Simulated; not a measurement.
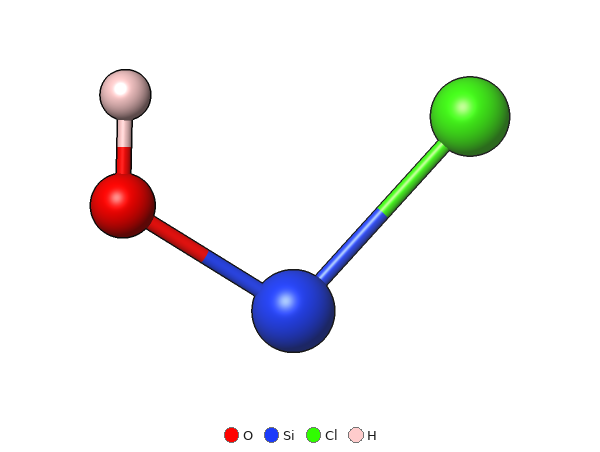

(Drawn from a calculation with the program.)

The picture shows a molecular structure as a ball-and-stick model. Every bond is drawn as one stick, whatever its order.

Geometry: moved along internal coordinates away from the minimum.

Identify the structure.

The molecule is ClHOSi. SMILES: `O[Si]Cl`. Among its groups: Si–O bond. All atoms lie on one plane. Coordination: 1 O bent; 1 Si bent.

Timing: the run behind this (4 atoms in its input) took 2.1 s on 2 threads (processor not recorded). The program was a development build.
